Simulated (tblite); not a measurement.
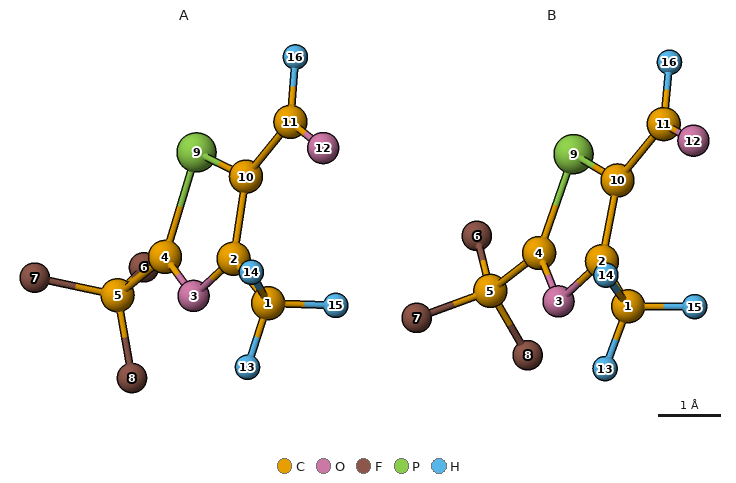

Two geometries of C6H4F3O2P, drawn at one scale. One is the start of a relaxation, the other its converged end. The picture is a ball-and-stick view, seen from a free direction.

These are results of GFN2-xTB geometry optimisation, gas phase in tblite, not measurements. 

> Which one is relaxed?

Structure B is the relaxed one. The energy falls by 23.9 kcal/mol in 92 geometry steps. The largest move after the best rigid fit is that of F6, 0.83 Å. By element the largest moves are F 0.83 Å, H 0.36 Å, P 0.21 Å, O 0.20 Å, C 0.19 Å. Some distances before and after: C4–P9 1.799 → 1.711 Å, O3–C4 1.272 → 1.354 Å, C11–O12 1.259 → 1.205 Å, C5–F7 1.388 → 1.343 Å. Among the angles between lasting bonds that change: O3–C4–P9 105.4° → 116.5°, C2–O3–C4 120.8° → 111.5°, O3–C4–C5 124.6° → 117.0°. Among other motions, torsion angles change about C4–C5 by about 40°.

Time and hardware: the GFN2-xTB geometry optimisation behind this (16 atoms in its input) took 2.4 s of wall time on one thread of Intel Xeon at 2.5 GHz, with a peak memory of 0.18 GiB. The host was shared with other jobs.
